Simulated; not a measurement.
# Calculations on N

**1. Relaxation**

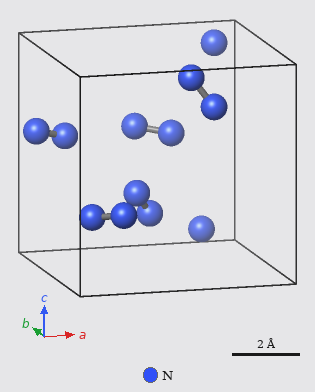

Starting structure of an amorphous cell of composition N. The picture is a ball-and-stick view of the cell of the calculation, seen slightly off an axis.

The cell holds 6 N2. The run prepares the start of a later molecular dynamics calculation, from a guessed geometry.

Method: DFT PBE, scalar-relativistic, plane waves, PAW.

Input
```yaml
crystal:
  lattice:
    - [6.791107, 0.0, 0.0]
    - [0.0, 6.791107, 0.0]
    - [0.0, 0.0, 6.791107]
  atoms:
    - { symbol: "N", position: [0.5194189, 0.9417768, 0.5572972] }
    - { symbol: "N", position: [0.6707283, 0.8781284, 0.5300875] }
    - { symbol: "N", position: [0.2650645, 0.2209899, 0.3096795] }
    - { symbol: "N", position: [0.1524892, 0.3406788, 0.2834616] }
    - { symbol: "N", position: [0.6125528, 0.3445894, 0.8923059] }
    - { symbol: "N", position: [0.7087099, 0.3123513, 0.7603948] }
    - { symbol: "N", position: [0.5398671, 0.7662394, 0.1942151] }
    - { symbol: "N", position: [0.4553161, 0.6797443, 0.3084768] }
    - { symbol: "N", position: [0.1696711, 0.8477484, 0.5517205] }
    - { symbol: "N", position: [0.0205415, 0.7870046, 0.5936318] }
    - { symbol: "N", position: [0.8354064, 0.9626885, 1.0670751] }
    - { symbol: "N", position: [0.893413, 0.9622371, 0.9111231] }
basis:
  ecutwfc: 420.0
kpoints:
  mp_grid: { grid: [1, 1, 1] }
hamiltonian:
  xc: pbe
scf:
  occupations: { method: fermi_dirac, width: 0.02 }
  lower_state_search: "off"
relax:
  f_tol: 0.3
  max_steps: 15
  adjacent_minimum: "off"
```

Run as
```bash
dft run input.yaml --threads 1 --pin off --max-ram 3072MiB --backend cpu --events-out ev --progress --plain --runs-dir out
```

Where does the relaxation end?

Answer. After 9 accepted moves (14 points after the start) the energy has fallen by 1.758 eV per cell of the calculation. Largest force component: 4.3 eV/Å at the start, 0.13 eV/Å at the end. The line search rejected the trial steps at points 7, 11 of the run, counted from 0. 3 steps only repeated the SCF at the same geometry. The forces were under the threshold at step 5 (counted from 0), but the run went on from there. The largest move is that of N7, 0.88 Å along [−2 1 −2]. The cell doesn't change. Among the contacts that change: N11–N12 1.130 → 1.103 Å. Cost: 15 s on 1 thread of Arm Neoverse V2 (shared host), peak memory 0.34 GiB.

History of the run:

| step | E − E(0), meV/atom | largest force component, eV/Å | note |
| --- | --- | --- | --- |
| 0 | 0.00 | 4.3361 |  |
| 1 | -81.41 | 1.7756 |  |
| 2 | -110.28 | 2.5307 |  |
| 3 | -125.72 | 1.6367 |  |
| 4 | -135.97 | 0.8503 |  |
| 5 | -141.85 | 0.2906 |  |
| 6 | -141.85 | 0.2907 | same geometry, SCF repeated |
| 7 | -136.97 | 3.1495 | rejected |
| 8 | -143.26 | 0.6077 |  |
| 9 | -144.96 | 0.1653 |  |
| 10 | -144.96 | 0.1653 | same geometry, SCF repeated |
| 11 | -137.34 | 2.8228 | rejected |
| 12 | -145.11 | 0.7396 |  |
| 13 | -146.50 | 0.1335 |  |
| 14 | -146.50 | 0.1327 | same geometry, SCF repeated |

The structure at the end:

```
N
1.0
     6.79111    0.00000    0.00000
     0.00000    6.79111    0.00000
     0.00000    0.00000    6.79111
N
12
Direct
  0.47369 0.98481 0.66135
  0.60868 0.90734 0.61496
  0.28782 0.25002 0.30113
  0.13891 0.30987 0.27704
  0.61323 0.40123 0.87371
  0.75443 0.36188 0.80384
  0.44938 0.80137 0.10779
  0.47605 0.69273 0.22531
  0.09031 0.78173 0.47948
  0.03970 0.67433 0.59022
  0.90654 0.91775 0.07338
  0.00444 0.96112 0.95126
```

After the run, drawn alike:

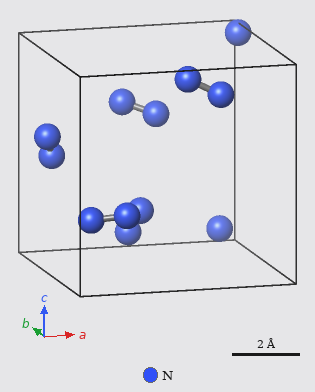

Limits of the set-up: the periodic images lie only 6.8 Å apart, so the values are limited by the cell's size.

**2. Dynamics**

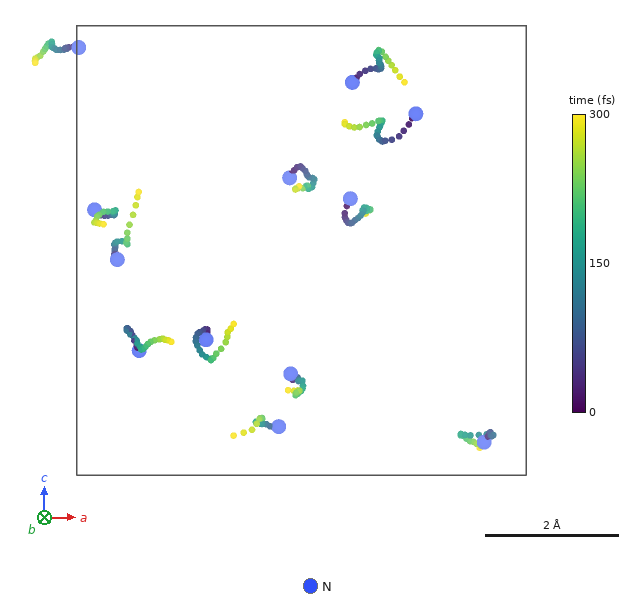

Molecular dynamics of a periodic cell with 6 N2 at 0.891 g/cm³, 300 fs long. Dots mark each atom's position at evenly spaced times, coloured by time; spheres stand at the starting positions. Seen along the b axis in the simulation cell.

Method: DFT PBE, scalar-relativistic, plane waves, PAW. Set-up: plane-wave cutoff 420 eV; k-point mesh 1 × 1 × 1; Fermi-Dirac smearing 0.02 eV; Langevin thermostat (NVT); set temperature 300 K; time step 1 fs; friction 0.02 per fs.

The input:
```yaml
crystal:
  lattice:
    - [6.791107, 0.0, 0.0]
    - [0.0, 6.791107, 0.0]
    - [0.0, 0.0, 6.791107]
  atoms:
    - { symbol: "N", position: [0.4736903, 0.98481084, 0.66135215] }
    - { symbol: "N", position: [0.60867756, 0.90733844, 0.61495693] }
    - { symbol: "N", position: [0.28782417, 0.25001902, 0.30113197] }
    - { symbol: "N", position: [0.13891192, 0.30986708, 0.27704452] }
    - { symbol: "N", position: [0.61323278, 0.40122947, 0.87370873] }
    - { symbol: "N", position: [0.7544257, 0.36187997, 0.80383557] }
    - { symbol: "N", position: [0.44937585, 0.80136879, 0.10778631] }
    - { symbol: "N", position: [0.4760531, 0.69272562, 0.22530674] }
    - { symbol: "N", position: [0.09030988, 0.78173437, 0.47948068] }
    - { symbol: "N", position: [0.03970329, 0.67433503, 0.59022028] }
    - { symbol: "N", position: [0.90653572, 0.9177456, 1.073382] }
    - { symbol: "N", position: [1.00443853, 0.96112266, 0.95126302] }
basis:
  ecutwfc: 420.0
kpoints:
  mp_grid: { grid: [1, 1, 1] }
hamiltonian:
  xc: pbe
scf:
  occupations: { method: fermi_dirac, width: 0.02 }
  lower_state_search: "off"
md:
  timestep: 1
  n_steps: 300
  ensemble: nvt_langevin
  temperature: 300.0
  initial_velocities: maxwell_boltzmann
  seed: 371206
  friction: 0.02
```

Command:
```bash
dft run input.yaml --threads 1 --pin off --max-ram 3072MiB --backend cpu --events-out ev --progress --plain --runs-dir out
```

Q: What do the traces tell about the motion?

A: In the second half of the run the atoms are, in the root-mean-square, this far from where they began (common drift taken out): N 0.50 Å. The heavy atoms stay within a fraction of a molecule's size of their starting places; so short a run doesn't tell a liquid from a solid.

Limits of the set-up: the periodic images lie only 6.8 Å apart, so the values are limited by the cell's size.

The run took 5 min on 1 thread of Arm Neoverse V2, with other jobs on the host, peak memory 0.34 GiB.

**3. Dynamics**

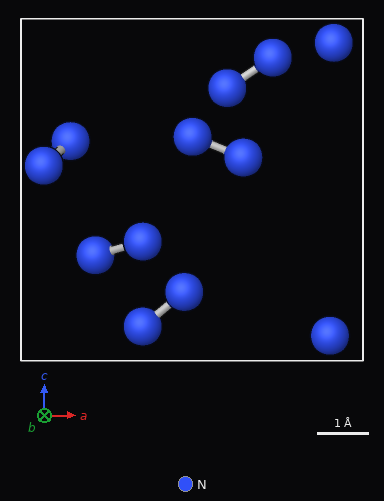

Starting frame of a dynamics run of a periodic cell with 6 N2 at 0.891 g/cm³. It starts from the last geometry of an earlier run, with fresh velocities. The picture is a ball-and-stick view of the simulation cell, seen along the b axis.

Theory: DFT PBE, scalar-relativistic, plane waves, PAW.

The input:
```yaml
crystal:
  lattice:
    - [6.791107, 0.0, 0.0]
    - [0.0, 6.791107, 0.0]
    - [0.0, 0.0, 6.791107]
  atoms:
    - { symbol: "N", position: [0.50172665, 0.96662447, 0.65498927] }
    - { symbol: "N", position: [0.65029326, 0.97295122, 0.59445062] }
    - { symbol: "N", position: [0.35626457, 0.18237072, 0.34870879] }
    - { symbol: "N", position: [0.21763414, 0.25946716, 0.30890329] }
    - { symbol: "N", position: [0.73628006, 0.4026335, 0.88657213] }
    - { symbol: "N", position: [0.60327041, 0.43102788, 0.7973878] }
    - { symbol: "N", position: [0.35599108, 0.72115405, 0.10043665] }
    - { symbol: "N", position: [0.47746366, 0.68058656, 0.20140172] }
    - { symbol: "N", position: [0.14498103, 0.72256988, 0.64248166] }
    - { symbol: "N", position: [0.06670542, 0.60268608, 0.5706271] }
    - { symbol: "N", position: [0.90351484, 0.94153408, 1.0734081] }
    - { symbol: "N", position: [0.91458138, 0.99811053, 0.92971882] }
basis:
  ecutwfc: 420.0
kpoints:
  mp_grid: { grid: [1, 1, 1] }
hamiltonian:
  xc: pbe
scf:
  occupations: { method: fermi_dirac, width: 0.02 }
  lower_state_search: "off"
md:
  timestep: 1.5
  n_steps: 400
  ensemble: nvt_langevin
  temperature: 300.0
  initial_velocities: maxwell_boltzmann
  seed: 930806
  friction: 0.05
```

Launched with:
```bash
dft run input.yaml --threads 1 --pin off --max-ram 3072MiB --backend cpu --events-out ev --progress --plain --runs-dir out
```

**What does the trajectory do?**

The mean temperature in the second half is 304 K (standard deviation 64 K). The potential energy in the second half lies on average 18.2 meV per atom below the first frame. Root-mean-square distances from the starting positions over the second half, with the common drift of all atoms taken out: N 0.64 Å. The heavy atoms stay within a fraction of a molecule's size of their starting places; so short a run doesn't tell a liquid from a solid.

Along the run (each row but the first and the last is the mean over the interval that it begins):

| time (fs) | potential energy (meV/atom) | T (K) |
| --- | --- | --- |
| 0.0 | 0.0 | 275 |
| 60.0 | -7.0 | 264 |
| 120.0 | -8.7 | 308 |
| 180.0 | -16.8 | 299 |
| 240.0 | -21.3 | 284 |
| 300.0 | -19.0 | 312 |
| 360.0 | -17.1 | 340 |
| 420.0 | -14.4 | 302 |
| 480.0 | -19.5 | 278 |
| 540.0 | -20.6 | 288 |
| 600.0 | -22.3 | 385 |

The paths of the atoms:

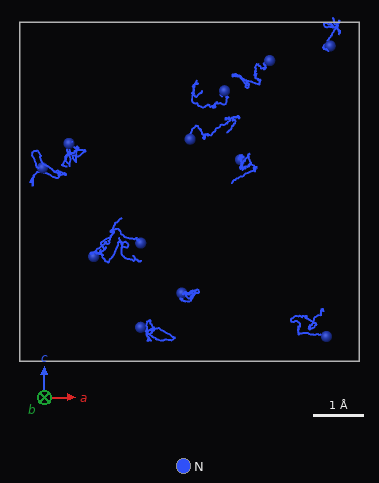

Limits of the set-up: the periodic images lie only 6.8 Å apart, so the values are limited by the cell's size.
